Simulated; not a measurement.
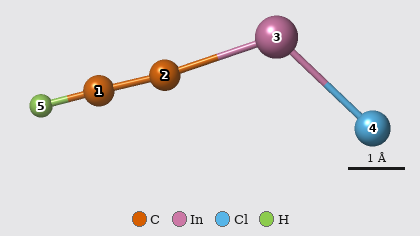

Fig. 1: The structure (ball-and-stick view, seen on its broad side; atoms are numbered from 1 in the order of the input). Sticks mark near contacts. Bond lengths as drawn: Cl–In 2.38 Å, C–C 1.22 Å, C–H 1.08 Å and C–In 2.13 Å.

## Run report: C2HClIn, single-point calculation

The run: single-point calculation of C2HClIn, multiplicity 2. Method and program: CCSD(T)/def2-SVP, UHF, core potentials def2-SVP.

The geometry was optimised with PBE0/def2-SVP.

Input
```yaml
crystal:
  periodic: [false, false, false]
  atoms:
    - symbol: C
      position_ang: [1.097791, 0.352726, 1.703326]
    - symbol: C
      position_ang: [0.451085, 0.154920, 0.686770]
    - symbol: In
      position_ang: [-0.743911, -0.360280, -0.994642]
    - symbol: Cl
      position_ang: [-0.708154, 1.111314, -2.861476]
    - symbol: H
      position_ang: [1.676889, 0.547919, 2.589821]
basis:
  gaussian: {orbitals: def2-SVP}
magnetization: {spin_polarized: true, initial_magnetization: 1}
correlation: {method: ccsd_t, frozen_orbitals: {C: 1, Cl: 5, H: 0, In: 4}}
scf: {omitted_lower_state_checks: [cluster_reference, increment]}
```

Machine: 1 thread of Arm Neoverse V2, 112 GiB of memory available, shared host.

Run as:
```bash
dft run molecule.yaml --threads 1 --pin off --max-ram 3480MiB --events-out events.jsonl --progress --plain --runs-dir runs
```

What the program printed
```
Functional definition: HF
  name "HF"
  exchange = exact_x
  correlation = 0
these checks for a lower state are left out or cut short: cluster_reference, increment
840 factors; integrals over basis functions are off by at most 1.2e-3 eV
mean field evaluation 1: about -19720.1236 eV, gradient 1.8e1 eV
mean field evaluation 2: about -19720.1434 eV, gradient 1.8e1 eV
mean field evaluation 4: about -19722.6522 eV, gradient 2.0e0 eV
mean field evaluation 8: about -19722.7306 eV, gradient 2.2e-1 eV
mean field evaluation 16: about -19722.7372 eV, gradient 2.8e-6 eV
mean field evaluation 32: about -19722.7211 eV, gradient 2.7e-1 eV
mean field -19722.73722188 eV, -724.7972243527 hartree, gradient 2.8e-6 eV, S^2 0.793581; 3 other end points of the search recorded, 0 dependent functions left out
11 core orbitals not correlated: weight in the atoms' cores, before any rotation towards them, 1.000 or more for the frozen orbitals, at most 0.000 for the correlated occupied ones
reference -19722.73722188 eV, -724.7972243527 hartree; 15, 14 occupied and 51, 52 virtual orbitals, 840 factors
second order -11.89686617 eV of doubles, -0.00000000 eV of singles
cycle   1  -12.18886182 eV  change   -2.9e-1 eV  update   1.0e-1
cycle   2  -12.59515845 eV  change   -4.1e-1 eV  update   3.6e-2
cycle   3  -12.71239457 eV  change   -1.2e-1 eV  update   2.2e-2
cycle   4  -12.71931858 eV  change   -6.9e-3 eV  update   9.1e-3
cycle   5  -12.72245826 eV  change   -3.1e-3 eV  update   4.6e-3
cycle   6  -12.72266276 eV  change   -2.0e-4 eV  update   2.0e-3
cycle   7  -12.72321710 eV  change   -5.5e-4 eV  update   6.6e-4
cycle   8  -12.72328691 eV  change   -7.0e-5 eV  update   2.7e-4
cycle   9  -12.72314075 eV  change    1.5e-4 eV  update   9.5e-5
cycle  10  -12.72311715 eV  change    2.4e-5 eV  update   3.9e-5
cycle  11  -12.72312950 eV  change   -1.2e-5 eV  update   1.8e-5
perturbative correction -0.50484415 eV, -0.0185526802 hartree
Total energy: -19735.96519553 eV, -725.2833434180 hartree
Checks for a lower state left out: cluster_reference, increment
```

Key numbers

- outcome: converged
- total energy: −725.283343 hartree
- SCF energy: −724.797224 hartree
- MP2 energy: −725.234426 hartree
- CCSD energy: −725.264791 hartree
- correlation energy: −0.486119 hartree
- (T) correction: −0.018553 hartree
- basis functions: 77
- T1 diagnostic: 0.019
- ⟨S²⟩: 0.794
- SCF solution under orbital rotations: stable
- wall time: 23 s
- peak memory: 0.43 GiB
